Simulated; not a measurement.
# States layer by layer in K/Mo(100)

The density of states of K/Mo(100), projected onto the atoms of each layer (PBE, 6 × 6 k-points in the plane). Symbols along the top name the layers, the dashed line is the Fermi level. The brightest or darkest 1 % of values share one colour.

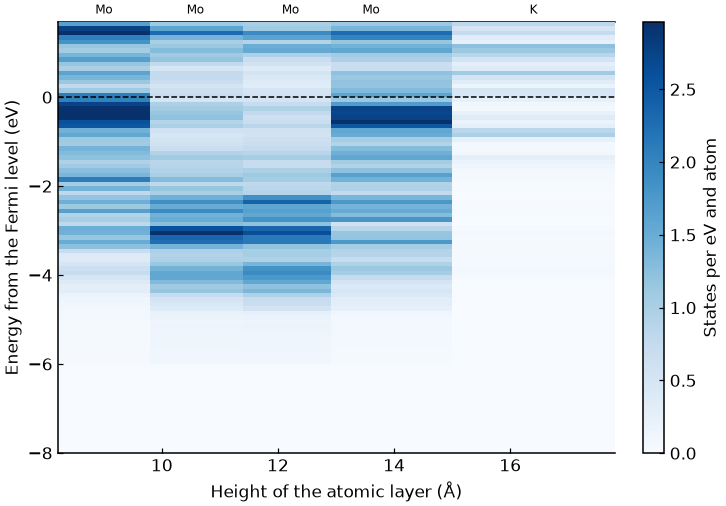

Within 1 eV of the Fermi level the Mo layer at 9.0 Å has the most states, 1.88 per eV and atom, and the K layer at 16.4 Å (one atom a cell, where full layers have four) the fewest, 0.44. There is one K atom to 39.7 Å² of surface. K sits on the upper face alone, in hollows; whether it would rather sit elsewhere isn't told here. The lower face is bare. Only some of the empty bands were computed, so the map stops below the last of them and may lack states near its top.

Measured cost: 4.8 min on 4 threads of Arm Neoverse V1, shared host (relaxation of atoms and DOS, PBE, KMo16, 17 atoms, k-mesh 6×6×1, cutoff 420 eV).
